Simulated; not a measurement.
## Density-of-states calculation of CaVC$_{2}$O$_{6}$

- system: CaVC$_{2}$O$_{6}$ (R-3, 10 atoms in the cell)
- method: DFT with r2SCAN, PAW plane waves, no spin polarisation

The structure is a generated one, with these elements put on the sites of a known structure type; it need not be a known phase. Figures and captions count atoms from 1; the log counts them from 0 in places.

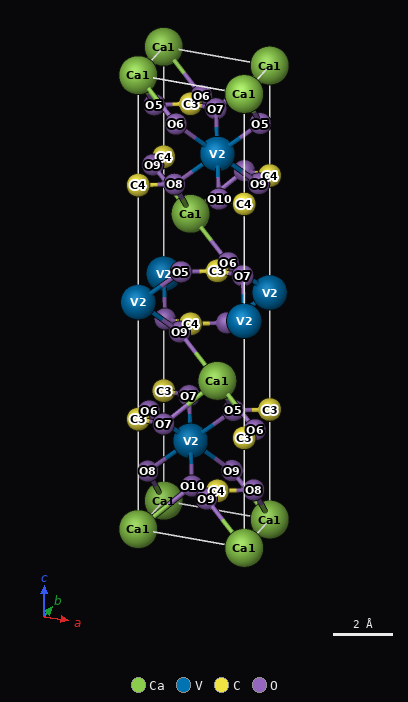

The structure as given in the input (ball-and-stick view of the cell 3 times as large as that of the calculation, set on its symmetry axes, seen slightly off an axis; atoms are numbered from 1 in the order of the input).

### Input
```yaml
crystal:
  lattice:
    - [4.74946927, 0.0, 0.0]
    - [-2.37473463, 4.11316112, 0.0]
    - [-2.37473463, 1.37105005, 5.26828869]
  atoms:
    - { symbol: Ca, position: [0.0, 0.0, 0.0] }
    - { symbol: V, position: [0.5, 0.5, 0.5] }
    - { symbol: C, position: [0.7577, 0.2423, 0.2731] }
    - { symbol: C, position: [0.2423, 0.7577, 0.7269] }
    - { symbol: O, position: [0.0389, 0.279, 0.268] }
    - { symbol: O, position: [0.721, 0.4919, 0.268] }
    - { symbol: O, position: [0.5081, 0.9611, 0.268] }
    - { symbol: O, position: [0.9611, 0.721, 0.732] }
    - { symbol: O, position: [0.279, 0.5081, 0.732] }
    - { symbol: O, position: [0.4919, 0.0389, 0.732] }
  symmetry: { tolerance: 0.0003 }
kpoints:
  mp_grid: { grid: [6, 6, 6], shift: [0, 0, 0] }
magnetization:
  spin_polarized: false
scf:
  occupations: { method: gaussian, width: 0.0133 }
  lower_state_search: "off"
  max_iter: 200
hamiltonian:
  pseudopotentials: { kind: paw }
  xc: r2scan
basis:
  ecutwfc: 500
  fft_grid_basis: typed
output:
  forces: true
  stress: true
  eigenvalues: true
  bader: true
  populations: true
  elf: true
  write_potential: true
  volumetric_format: npy
  dos:
    e_range: [-12, 8]
    de: 0.05
    projected: { site_lists: { C: [C], Ca: [Ca], O: [O], V: [V] } }
  write_density: true
checkpoint:
  read: saved_state
```

Machine: 1 thread of Arm Neoverse V1, 24 GiB of memory available, shared host.

Command:
```bash
dft run input.yaml --threads 1 --pin off --max-ram 2560MiB --backend cpu --events-out ev --progress --plain --runs-dir out
```

### The program's output
```
Warning: crystal.lattice misses the space group found at crystal.symmetry.tolerance 3.0e-4 in a digit that the deck types, which is why this is a warning: making the lattice exact moves one of its numbers by a whole unit of that number's last typed decimal, or more. The operation that it misses by the most changes a squared length by the fraction 1.20e-6. The run uses the lattice that is a stretch of the typed one, with no rotation, onto the one that keeps every operation to a double's rounding (on a very oblique basis the stretch itself rounds by more); the deck's lattice vector that moved farthest moved by 1.88e-6 Å. To run the lattice as typed, set crystal.symmetry.tolerance under 1.20e-6, the least fraction by which an operation that the lattice misses changes a squared length (the same key also sets how far an atom may lie from its image, so lowering it can lose operations that the atoms keep only within it), or set crystal.symmetry.detect: false (a key that needs symmetry detection or time reversal refuses this as the deck is read). crystal.lattice made exact, in Å and degrees: [[4.749469314852303, -2.886751188525508e-9, -1.5025354331852802e-9], [-2.374734654926151, 4.113161082599895, 1.4282033146663548e-6], [-2.3747346549261508, 1.3710518668288905, 5.268289166569569]]. Pasted over the deck's crystal.lattice, beside positions in fractional coordinates, it runs the same cell (given as lengths and angles, that cell in the form's own orientation, a rigid turn of the misfit's size from the one run here, for which a checkpoint.post_process_only pass over this run's state can be refused: where this run relaxes nothing, give such a pass this deck's own crystal.lattice, as typed; behind a relaxation, as crystal.lattice, the state's own cell, identity.cell in its checkpoint.json), and a matrix so pasted ends this notice, except on a very skew basis of the lattice, where the rounding of the pasted numbers themselves can read as a misfit: the cell is then moved again, and that move is told again. The lattice as run is in this notice's lattice.as_run_ang field (Run.prep()["deck_notices"] in Python, the deck_notice line of an events file, deck_notices of dft run --dry-run=json, or deck_notices in record.json in the deck's checkpoint.write directory).
Engine: dft, aarch64-unknown-linux-gnu
Pseudopotentials: kind: paw
Pseudopotential: Ca, paw, valence charge 10, recommended cutoff 500 eV (meta_gga), Ca.paw
Pseudopotential: V, paw, valence charge 13, recommended cutoff 500 eV (meta_gga), V.paw
Pseudopotential: C, paw, valence charge 4, recommended cutoff 500 eV (meta_gga), C.paw
Pseudopotential: O, paw, valence charge 6, recommended cutoff 500 eV (meta_gga), O.paw
Functional definition: r2SCAN
  parameter k0 = 0.174
  parameter k1 = 0.065
  parameter a1 = 4.9479
  exchange = r2scan_x(k0 = k0, k1 = k1, a1 = a1)
  correlation = r2scan_c
Crystal: 10 atoms, lattice volume = 102.918 Å³
Basis set: ecut = 500 eV, 2599 PW (Γ), exchange–correlation on 144×144×180 points (64 copies of the dense FFT grid, shifted against one another)
Bands: 44, of which v1, the nominal top of the filled ones, is band 34 counted from 1 (33 counted from 0)
Symmetry: 6 space group operations
Space group: R-3 (ITA 148), of the structure as read, at distance tolerance 1.4e-3 Å
k-points: 40 of 216
Non-local potential: Ca, projectors of the file, l = 0: 3, l = 1: 2, l = 2: 2
Non-local potential: V, projectors of the file, l = 0: 3, l = 1: 2, l = 2: 3, l = 3: 1
Non-local potential: C, projectors of the file, l = 0: 2, l = 1: 2, l = 2: 1
Non-local potential: O, projectors of the file, l = 0: 2, l = 1: 2, l = 2: 1
PAW form: soft (Blöchl's): semilocal exchange-correlation on the pseudo side does not see the compensation charge
PAW frozen core: Ca, regenerated for the run's functional (the file was generated under x = pbe(κ = 0.804, μ = 0.2195149727645171), c = pbe(β = 0.06672455060314922))
PAW frozen core: V, regenerated for the run's functional (the file was generated under x = pbe(κ = 0.804, μ = 0.2195149727645171), c = pbe(β = 0.06672455060314922))
PAW frozen core: C, regenerated for the run's functional (the file was generated under x = pbe(κ = 0.804, μ = 0.2195149727645171), c = pbe(β = 0.06672455060314922))
PAW frozen core: O, regenerated for the run's functional (the file was generated under x = pbe(κ = 0.804, μ = 0.2195149727645171), c = pbe(β = 0.06672455060314922))
PAW one-centre angular grid: Ca, 302 points (default); XC on 160 Gauss nodes
PAW one-centre angular grid: V, 590 points (default); XC on 160 Gauss nodes
PAW one-centre angular grid: C, 302 points (default); XC on 239 of its mesh's 2573 points in the sphere
PAW one-centre angular grid: O, 302 points (default); XC on 160 Gauss nodes
Initial density: read from a saved state, or passed on in memory by an earlier SCF of this step, an earlier step, the calling program or the single point that the run made first
Initial wavefunctions: pseudopotential atomic-orbital guess
Functional: x = r2scan, c = r2scan; τ floored in thin density (d = 2e-4 eV/Å³)
iter 1 solved again at ethr=5.15e-6 eV; its pass at ethr=3.10e-3 eV (dr2=3.45e-3 eV) is discarded
SCF iter   1: F=-8656.645667 eV  HF=-8656.616867 eV  |F-HF|=2.88e-2  |Δ(HF+E_count)|=         —  Δρ=3.67e-3  dr2=2.89e-3  dr2_τ=6.79e-3  ethr=5.15e-6  ⟨swp⟩=5.5  Hψ=12964  notcnv=0  defer=1
preconditioner: auto → LDOS  [metal: Δε(μ)=0.004 eV  Ē_g=15.072 eV  σ=0.013 eV  W_gap=0.16  n_scr=28 (ndim 8)  ℏωp=26.6 eV  f_vac=0.024  D(μ)=24.36/eV (n_scr^D=478)  β→1.0]
SCF iter   2: F=-8656.643864 eV  HF=-8656.648549 eV  |F-HF|=4.68e-3  |Δ(HF+E_count)|=   3.17e-2  Δρ=4.34e-3  dr2=7.17e-3  dr2_τ=5.58e-4  ethr=4.32e-6  ⟨swp⟩=2.0  Hψ=3687  notcnv=0  defer=1  recentre
SCF iter   3: F=-8656.646916 eV  HF=-8656.646784 eV  |F-HF|=1.33e-4  |Δ(HF+E_count)|=   1.77e-3  Δρ=1.49e-3  dr2=8.43e-4  dr2_τ=2.62e-4  ethr=4.32e-6  ⟨swp⟩=2.0  Hψ=3649  notcnv=0  defer=1
SCF iter   4: F=-8656.647168 eV  HF=-8656.647386 eV  |F-HF|=2.18e-4  |Δ(HF+E_count)|=   6.02e-4  Δρ=3.98e-4  dr2=2.47e-4  dr2_τ=3.56e-6  ethr=1.26e-6  ⟨swp⟩=3.0  Hψ=3644  notcnv=0  defer=1
SCF iter   5: F=-8656.647282 eV  HF=-8656.647351 eV  |F-HF|=6.93e-5  |Δ(HF+E_count)|=   3.45e-5  Δρ=2.52e-4  dr2=9.25e-5  dr2_τ=3.42e-6  ethr=3.69e-7  ⟨swp⟩=1.8  Hψ=1955  notcnv=0  defer=1
SCF iter   6: F=-8656.647319 eV  HF=-8656.647332 eV  |F-HF|=1.30e-5  |Δ(HF+E_count)|=   1.89e-5  Δρ=2.58e-4  dr2=3.02e-5  dr2_τ=3.12e-6  ethr=1.38e-7  ⟨swp⟩=2.0  Hψ=1821  notcnv=0  defer=1
SCF iter   7: F=-8656.647327 eV  HF=-8656.647334 eV  |F-HF|=6.65e-6  |Δ(HF+E_count)|=   1.69e-6  Δρ=2.08e-4  dr2=1.67e-5  dr2_τ=1.59e-6  ethr=4.50e-8  ⟨swp⟩=2.0  Hψ=2053  notcnv=0  defer=1
SCF iter   8: F=-8656.647334 eV  HF=-8656.647334 eV  |F-HF|=6.10e-7  |Δ(HF+E_count)|=   4.53e-7  Δρ=8.30e-5  dr2=2.23e-6  dr2_τ=2.30e-7  ethr=2.49e-8  ⟨swp⟩=2.0  Hψ=2551  notcnv=0  defer=1
SCF iter   9: F=-8656.647335 eV  HF=-8656.647335 eV  |F-HF|=4.58e-8  |Δ(HF+E_count)|=   1.74e-7  Δρ=2.64e-5  dr2=2.20e-7  dr2_τ=2.23e-8  ethr=3.33e-9  ⟨swp⟩=2.0  Hψ=2525  notcnv=0  defer=1
SCF iter  10: F=-8656.647335 eV  HF=-8656.647335 eV  |F-HF|=5.77e-9  |Δ(HF+E_count)|=   3.76e-8  Δρ=6.40e-6  dr2=1.71e-8  dr2_τ=1.38e-9  ethr=1.49e-10  ⟨swp⟩=8.5  Hψ=10240  notcnv=0
SCF 1 converged in 10 iterations: F = -8656.647335 eV  dr2 = 1.71e-8
  greatest PAW one-centre occupation: 1.003 electrons in one spin orbital (limit 2), on the V atom at site 1 (counted from 0), in its partial waves of l = 1
```

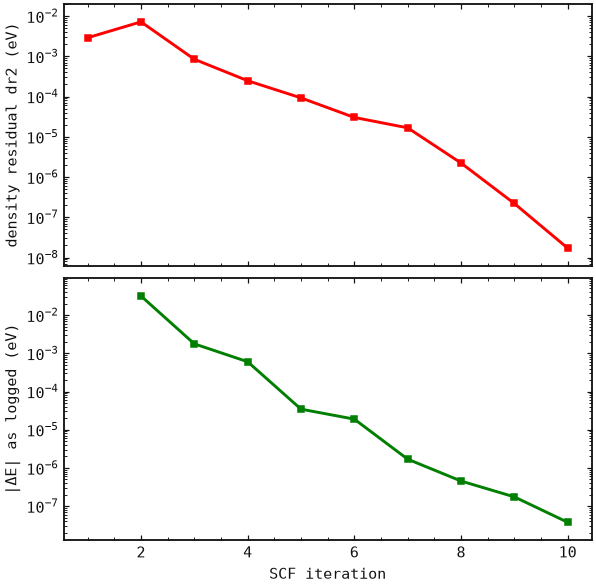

Convergence of the self-consistent field: density residual dr2 and size of the energy change against the SCF iteration. The residual comes down, with one marked jump up, by a factor of about 2.5, at step 2.

```
SCF converged after 10 iterations
Free energy (F): -8656.647335 eV
Harris-Foulkes:  -8656.647335 eV  (|F-HF|=5.77e-9)
Internal energy: -8656.645160 eV  (E = F + TS)
E sigma→0 (E₀):  -8656.646248 eV
Entropy (-TS):   -0.002174 eV (-0.217 meV/atom)
Fermi energy:    10.760023 eV
--- Per-component energies (eV) ---
  E_band       = -512.562702
  E_kinetic    = 1867.297802
  E_local      = -4481.943025  (includes V_loc(G=0)·N_el)
  E_nonlocal   = 363.239129
  E_hartree    = 1658.453505
  E_xc         = -795.820937
  E_vxc        = -1141.387658  (∫ρ·V_xc dr)
  E_paw        = -3153.428672  (= ΣΔE_a)
  E_vpaw       = -509.775650  (= ΣTr[D̂ρ^β])
  E_aug_tail   = 0.006410  (compensation charges beyond the density's cutoff)
  E_vtau       = 73.095668  (kinetic-family band-sum trace: ∫τ·v_τ [+ j·A + Jᵃ·Aᵃ] dr)
  E_ewald      = -4113.721733
  E_core_change = -0.727639  (= ΣΔE_core)
  E_smearing   = -0.002174  (= −TS)
  E_closure    = -0.000000  (closes the sum)
  Σ components = -8656.647335   (vs F -8656.647335, Δ=0.00e0)
--- Forces (eV/Å), atoms counted from 1 ---
  atom   1  Ca     0.00000000     0.00000000     0.00000000
  atom   2  V      0.00000000     0.00000000     0.00000000
  atom   3  C     -0.00000000     0.00000019    -0.53341213
  atom   4  C      0.00000000    -0.00000019     0.53341213
  atom   5  O      1.42059017     0.05961581     0.32663958
  atom   6  O     -0.76192398     1.20045910     0.32663998
  atom   7  O     -0.65866618    -1.26007525     0.32663913
  atom   8  O     -1.42059017    -0.05961581    -0.32663958
  atom   9  O      0.76192398    -1.20045910    -0.32663998
  atom  10  O      0.65866618     1.26007525    -0.32663913
  max |Σ_I F_I| component: 2.22e-16 eV/Å
--- Stress (GPa, compression-positive) ---
       12.801501       0.000012      -0.000000
       -0.000012      12.801501       0.000004
       -0.000000       0.000004       0.340477
  P = ⅓ Tr σ = 8.6478 GPa (86.478 kbar)
--- Band table (eV; the first three rows and the last of 40) ---
  k-point 0: bands = ["-56.7459", "-33.1891", "-29.5610", "-29.5610", "-29.5429", "-17.3353", "-17.0405", "-14.0783", "-14.0783", "-13.8313", "-13.8313", "-13.2529", "-12.9317", "-12.9317", "-2.7201", "-2.3480", "-1.0068", "-0.7227", "-0.7227", "-0.3939", "-0.3939", "1.0173", "3.2456", "3.2456", "4.1117", "4.1117", "4.2697", "4.2697", "4.9375", "5.0771", "5.0771", "5.4587", "10.5060", "10.7903", "10.7903", "12.2984", "12.5996", "13.1494", "13.1494", "13.4717", "14.1212", "14.1212", "14.4001", "16.0833"]
  k-point 1: bands = ["-56.7459", "-33.1891", "-29.5610", "-29.5610", "-29.5429", "-17.3304", "-17.0468", "-14.1047", "-14.1047", "-13.7939", "-13.7939", "-13.2511", "-12.9432", "-12.9432", "-2.7340", "-2.3915", "-0.8447", "-0.7000", "-0.7000", "-0.4136", "-0.4136", "0.9016", "3.2892", "3.2892", "3.9954", "3.9954", "4.3793", "4.3793", "4.9694", "5.0185", "5.0185", "5.4077", "10.4424", "10.7996", "10.7996", "12.1185", "12.8796", "13.1790", "13.1790", "13.5953", "14.0830", "14.0830", "14.4158", "16.0646"]
  k-point 2: bands = ["-56.7459", "-33.1890", "-29.5610", "-29.5610", "-29.5429", "-17.3199", "-17.0601", "-14.1446", "-14.1446", "-13.7304", "-13.7304", "-13.2473", "-12.9676", "-12.9676", "-2.7630", "-2.4618", "-0.6415", "-0.6415", "-0.4661", "-0.4661", "-0.4460", "0.5782", "3.4055", "3.4055", "3.8236", "3.8236", "4.5358", "4.5358", "4.8743", "4.8743", "5.0516", "5.2907", "10.3256", "10.8179", "10.8179", "11.9921", "12.9712", "13.2470", "13.2470", "13.9968", "13.9968", "14.2859", "14.4695", "16.0296"]
  k-point 39: bands = ["-56.7458", "-33.1875", "-29.5632", "-29.5632", "-29.5417", "-17.1175", "-17.1173", "-14.2454", "-14.2266", "-14.0667", "-13.7896", "-13.0789", "-13.0067", "-12.8414", "-2.0270", "-2.0257", "-0.9259", "-0.5650", "-0.3386", "-0.2938", "0.2884", "0.3036", "3.0146", "3.1197", "3.4292", "3.6805", "3.7823", "3.8498", "4.5117", "4.6764", "5.5708", "5.5919", "10.6623", "10.6920", "10.8243", "12.1220", "12.1264", "13.4529", "13.6709", "13.9389", "14.0262", "14.4276", "15.6571", "15.8192"]
--- Löwdin populations: 10 sites ---
  site symbol       q [e]
     0     Ca      8.2588
     1      V     11.9207
     2      C      3.2931
     3      C      3.2931
     4      O      6.6047
     5      O      6.6047
     6      O      6.6047
     7      O      6.6047
     8      O      6.6047
     9      O      6.6047
  spilling = 0.009047 (of n_electrons = 67.000000)
--- Bader charges: 10 sites ---
  site symbol  charge [e]  shift [e]
     0     Ca      1.6572     0.0006
     1      V      1.6847     0.0011
     2      C      2.3758     0.0087
     3      C      2.3758     0.0087
     4      O     -1.3489     0.0032
     5      O     -1.3489     0.0032
     6      O     -1.3489     0.0032
     7      O     -1.3489     0.0032
     8      O     -1.3489     0.0032
     9      O     -1.3489     0.0032
  estimated error of the sums over rays = 3.2e-4 e
```

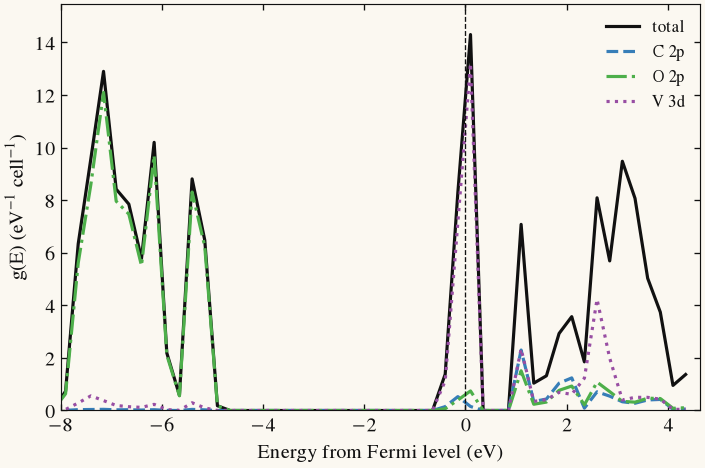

Density of states (projected on Löwdin-orthogonalised atomic shells), with energies from the Fermi level. There are states at the Fermi level: a metal at this level of theory.

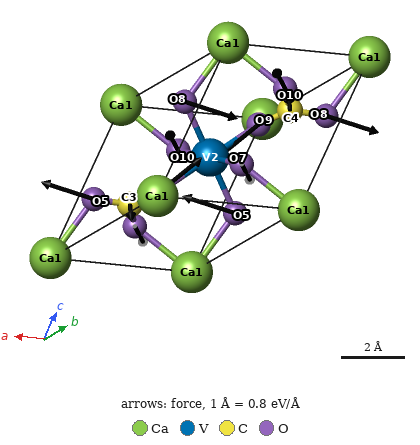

Forces on the atoms as black arrows (ball-and-stick view of the cell of the calculation, seen at an oblique angle; atoms are numbered from 1 in the order of the input). The largest act on all 6 O atoms (1.46 eV/Å); C3, C4 (0.53 eV/Å). The geometry is not a stationary point of this energy.

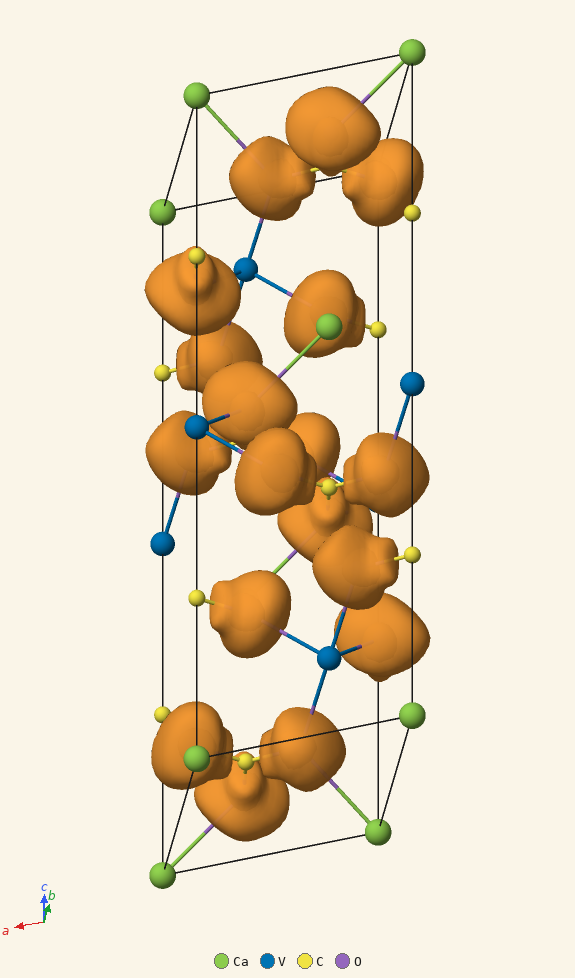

Isosurface of the electron localisation function at 0.7 (orange), seen at an oblique angle. Core shells and regions of very low density are left out. Sticks mark near contacts. The outline is the cell set on symmetry axes. Along the contacts the grid gives the following. C–O (1.27 Å): the ELF peaks at about 0.90 between the atoms (inside overlapping PAW spheres, so only a guide) (a double or triple bond). V–O (2.06 Å): the ELF is about 0.10 at the midpoint; no shared pair; the contact is polar. The fields are those of the smooth PAW valence density.

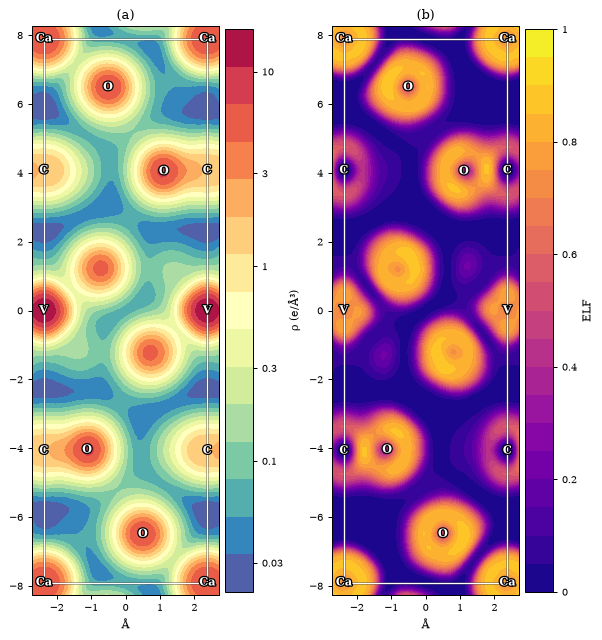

(a) valence pseudo-density; (b) electron localisation function on the (010) plane of the conventional cell. Atoms in the plane: Ca, V, C and O. C–O (1.27 Å): ρ is about 3 e/Å³ halfway; the ELF peaks at about 0.85 between the atoms (inside overlapping PAW spheres, so only a guide) (a multiple bond by its length, whose ELF region spreads away from the axis). Ca–O (2.35 Å): the density is about 0.26 e/Å³ at the midpoint; the ELF peaks at about 0.90 in the valence shell of O, 0.6 Å from its nucleus, and drops to about 0.05 between the two atoms (no shared pair; the contact is polar). Away from the nuclei the density in this plane falls to 0.02 e/Å³ at its lowest. The strong features right at Ca and V lie inside the PAW spheres (semicore, d or f shells) and say nothing about bonding.

### Key numbers

| quantity | value |
| --- | --- |
| outcome | converged |
| space group (tolerance 0.01 Å) | R-3 (148) |
| electrons treated | 67 |
| free energy | −8656.6473 eV |
| Fermi energy | 10.760 eV |
| pressure | 8.65 GPa |
| electronic character | metal |
| largest force (length of the vector) | 1.459 eV/Å |
| wall time | 2.2 min |
| peak memory | 0.71 GiB |

### Notes

Warnings of the run: the structure was made exactly symmetric. The run has no spin polarisation, so a magnetic state may lie lower.
